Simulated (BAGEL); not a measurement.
# C3H3NS (SMILES c1cscn1): HF/3-21G (density fitting with qzvpp-jkfit)

What is the energy change on altering one bond length of C3H3NS at HF/3-21G (density fitting with qzvpp-jkfit)? 

Program for the calculation: BAGEL 1.2.2.

### Step 1. The structure to begin with

C3H3NS: 8 atoms, total charge 0, spin state singlet. As SMILES, `c1cscn1`. The shape is that of a PBE0-D4/def2-TZVP optimisation.

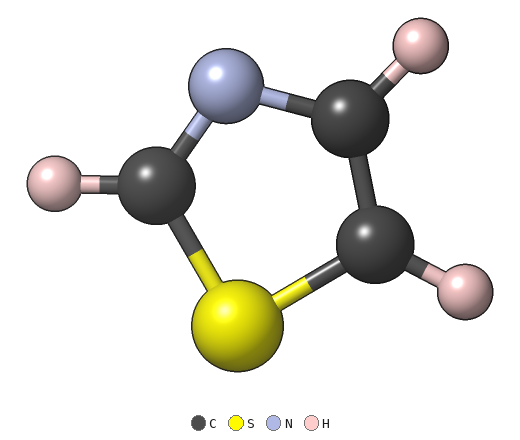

Viewed from a chosen angle; carbon dark grey, sulfur yellow, nitrogen light blue, hydrogen pink.

### Step 2. The energy at HF/3-21G (density fitting with qzvpp-jkfit)

job.json

```json
{ "bagel" : [

{
  "title" : "molecule",
  "basis" : "3-21g",
  "df_basis" : "qzvpp-jkfit",
  "angstrom" : true,
  "geometry" : [
    { "atom" : "C", "xyz" : [      -0.315900,       0.794600,       0.466600 ] },
    { "atom" : "C", "xyz" : [       0.996500,       0.480400,       0.288700 ] },
    { "atom" : "S", "xyz" : [       1.117900,      -0.982000,      -0.578300 ] },
    { "atom" : "C", "xyz" : [      -0.594400,      -1.067400,      -0.640100 ] },
    { "atom" : "N", "xyz" : [      -1.212700,      -0.085900,      -0.061700 ] },
    { "atom" : "H", "xyz" : [      -0.675700,       1.673200,       0.985500 ] },
    { "atom" : "H", "xyz" : [       1.870300,       1.021500,       0.615600 ] },
    { "atom" : "H", "xyz" : [      -1.093800,      -1.891400,      -1.132100 ] }
  ]
},

{
  "title" : "hf"
},

{
  "title" : "print",
  "file" : "orbitals.molden",
  "orbitals" : true
}

]}
```

The run is started by

```bash
BAGEL_NUM_THREADS=1 BAGEL job.json > job.out
```

The program printed:

```text
* using 1 threads per process

  ===============================================================
  ===============================================================

  *** Geometry ***

  { "atom" : "C", "xyz" : [     -0.596964,      1.501576,      0.881746 ] },
  { "atom" : "C", "xyz" : [      1.883112,      0.907824,      0.545564 ] },
  { "atom" : "S", "xyz" : [      2.112525,     -1.855711,     -1.092829 ] },
  { "atom" : "C", "xyz" : [     -1.123253,     -2.017094,     -1.209614 ] },
  { "atom" : "N", "xyz" : [     -2.291671,     -0.162327,     -0.116596 ] },
  { "atom" : "H", "xyz" : [     -1.276888,      3.161890,      1.862325 ] },
  { "atom" : "H", "xyz" : [      3.534355,      1.930355,      1.163315 ] },
  { "atom" : "H", "xyz" : [     -2.066982,     -3.574228,     -2.139359 ] },

  Number of auxiliary basis functions:      484

  Since a DF basis is specified, we compute 2- and 3-index integrals:
    o Being stored without compression. Storage requirement is 0.012 GB

  Number of basis functions:       55
  Number of electrons      :       44

    * METHOD: MOLECULE                             0.18

  *** RHF ***

  === Nuclear Repulsion ===
   206.4869312932

      * DIIS with orbital gradients will be used.

  === RHF iteration (3-21g) ===
      0       -564.25882759          0.01748443           0.04
      1       -564.32319467          0.01128742           0.04
      2       -564.35511009          0.00228440           0.04
      3       -564.35753836          0.00055047           0.04
      4       -564.35772182          0.00026399           0.04
      5       -564.35779028          0.00008531           0.04
      6       -564.35779685          0.00003775           0.04
      7       -564.35779765          0.00001385           0.04
      8       -564.35779780          0.00000442           0.04
      9       -564.35779782          0.00000185           0.04
     10       -564.35779782          0.00000060           0.04
     11       -564.35779782          0.00000027           0.04
     12       -564.35779782          0.00000011           0.04
     13       -564.35779782          0.00000006           0.04
     14       -564.35779782          0.00000002           0.04
     15       -564.35779782          0.00000001           0.04
    * SCF iteration converged.

    * Permanent dipole moment:
           (   -0.609746,    -0.029969,    -0.021831) a.u.

    * METHOD: HF                                   0.69

    * METHOD: PRINT                                0.01

  ===============================================================
```

Wall time 1 s (1 thread of Arm Neoverse V1, shared host).

### Step 3. The distorted shape

input.json

```json
{ "bagel": [

{
  "title": "molecule",
  "basis": "3-21g",
  "df_basis": "qzvpp-jkfit",
  "angstrom": "true",
  "geometry": [
    { "atom": "C", "xyz": [      -0.136016,       0.355340,       0.207174 ] },
    { "atom": "C", "xyz": [       1.176384,       0.041140,       0.029274 ] },
    { "atom": "S", "xyz": [       1.297784,      -1.421260,      -0.837726 ] },
    { "atom": "C", "xyz": [      -0.414516,      -1.506660,      -0.899526 ] },
    { "atom": "N", "xyz": [      -1.032816,      -0.525160,      -0.321126 ] },
    { "atom": "H", "xyz": [      -0.675700,       1.673200,       0.985500 ] },
    { "atom": "H", "xyz": [       2.050184,       0.582240,       0.356174 ] },
    { "atom": "H", "xyz": [      -0.913916,      -2.330660,      -1.391526 ] }
  ]
},

{
  "title": "hf"
},

{
  "title": "print",
  "file": "orbitals.molden",
  "orbitals": "true"
}

]}
```

The run is started by

```bash
BAGEL_NUM_THREADS=1 BAGEL input.json > input.out
```

The program printed:

```text
* using 1 threads per process

  ===============================================================
  ===============================================================

  *** Geometry ***

  { "atom" : "C", "xyz" : [     -0.257033,      0.671495,      0.391502 ] },
  { "atom" : "C", "xyz" : [      2.223044,      0.077743,      0.055320 ] },
  { "atom" : "S", "xyz" : [      2.452456,     -2.685792,     -1.583073 ] },
  { "atom" : "C", "xyz" : [     -0.783322,     -2.847175,     -1.699858 ] },
  { "atom" : "N", "xyz" : [     -1.951739,     -0.992409,     -0.606840 ] },
  { "atom" : "H", "xyz" : [     -1.276888,      3.161890,      1.862325 ] },
  { "atom" : "H", "xyz" : [      3.874286,      1.100274,      0.673071 ] },
  { "atom" : "H", "xyz" : [     -1.727051,     -4.404309,     -2.629603 ] },

  Number of auxiliary basis functions:      484

  Since a DF basis is specified, we compute 2- and 3-index integrals:
    o Being stored without compression. Storage requirement is 0.012 GB

  Number of basis functions:       55
  Number of electrons      :       44

    * METHOD: MOLECULE                             0.18

  *** RHF ***

  === Nuclear Repulsion ===
   204.4440678138

      * DIIS with orbital gradients will be used.

  === RHF iteration (3-21g) ===
      0       -564.16411318          0.01746203           0.04
      1       -564.23062918          0.01110489           0.04
      2       -564.26087354          0.00246258           0.04
      3       -564.26357178          0.00071934           0.04
      4       -564.26382333          0.00029452           0.04
      5       -564.26391040          0.00009669           0.04
      6       -564.26391984          0.00004030           0.04
      7       -564.26392075          0.00001458           0.04
      8       -564.26392092          0.00000499           0.04
      9       -564.26392094          0.00000230           0.04
     10       -564.26392095          0.00000086           0.04
     11       -564.26392095          0.00000030           0.04
     12       -564.26392095          0.00000015           0.04
     13       -564.26392095          0.00000007           0.04
     14       -564.26392095          0.00000003           0.04
     15       -564.26392095          0.00000001           0.04
     16       -564.26392095          0.00000001           0.04
    * SCF iteration converged.

    * Permanent dipole moment:
           (   -0.643455,     0.073189,     0.039161) a.u.

    * METHOD: HF                                   0.74

    * METHOD: PRINT                                0.01

  ===============================================================
```

Wall time 1.1 s (1 thread of Arm Neoverse V1, shared host).

### Step 4. Results

At HF/3-21G (density fitting with qzvpp-jkfit):

| quantity | value |
| --- | --- |
| first shape: total energy | -564.35780 Eh |
| first shape: dipole moment | 1.55 D |
| first shape: HOMO energy | -9.71 eV |
| first shape: LUMO energy | 3.11 eV |
| first shape: HOMO–LUMO gap | 12.82 eV |
| distorted shape: total energy | -564.26392 Eh |
| distorted shape: dipole moment | 1.65 D |
| distorted shape: HOMO energy | -9.82 eV |
| distorted shape: LUMO energy | 3.01 eV |
| distorted shape: HOMO–LUMO gap | 12.83 eV |
| energy change with the C1–H6 bond stretched from 1.082 to 1.623 Å | 2.555 eV |

**Reading.** With the C1–H6 bond stretched from 1.082 to 1.623 Å the energy rises by 2.55 eV (59 kcal/mol). The first shape isn't relaxed at this level, so the change isn't measured from a minimum.
